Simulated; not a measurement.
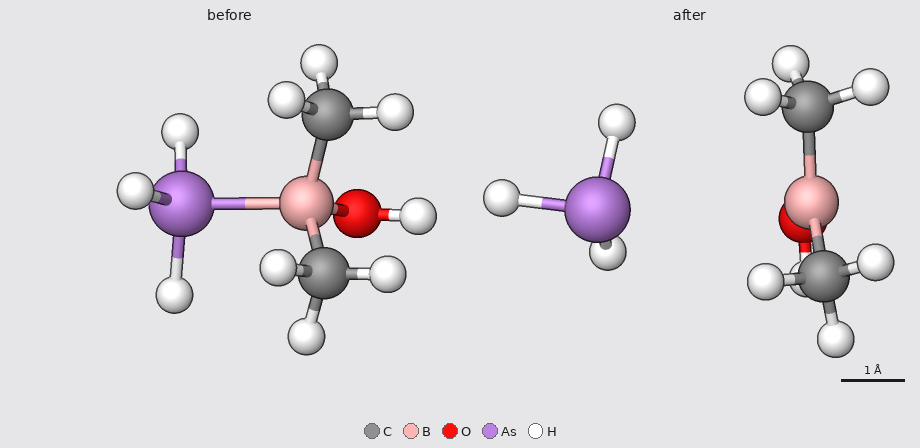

The structure of C₂H₁₀AsBO (coarse preliminary run) before (left) and after (right) a relaxation, at one scale.

The picture is a ball-and-stick view, seen at a tilt.

The start comes from a force field.

These are results of RKS PBE-D4/def2-SVP, not measurements. (force threshold 0.03 eV/Å; at most 200 steps)

Q: Describe what moved and what it gained.

A: The atom that moves furthest after the best rigid fit is an H atom (2.13 Å). Largest moves by element: H 2.13 Å, B 0.78 Å, As 0.71 Å, C 0.69 Å, O 0.28 Å. Among the contacts that change: As–B 2.062 → 3.498 Å, As–C 3.014 → 4.189 Å, As–C 2.972 → 3.929 Å, As–O 2.856 → 3.309 Å. Bonds break, among them: As–B (2.06 → 3.50 Å). Bond angles that change, for instance: H–As–H 118.1° → 91.9°, H–As–H 117.0° → 91.5°, H–As–H 114.0° → 91.7°. After 30 accepted moves (31 points after the start) the energy has fallen by 2.188 eV. The largest force component goes from 3.4 to 0.027 eV/Å. The line search rejected the trial step at point 28 of the run, counted from 0.

Time and hardware: the run behind this (15 atoms in its input) needed 65 s of wall time on 4 threads of Arm Neoverse V1. The command was `dft run in.yaml --threads 4 --pin off --events-out ev --progress --plain --max-ram 11315MiB`. The host was shared, and the program was a development build.
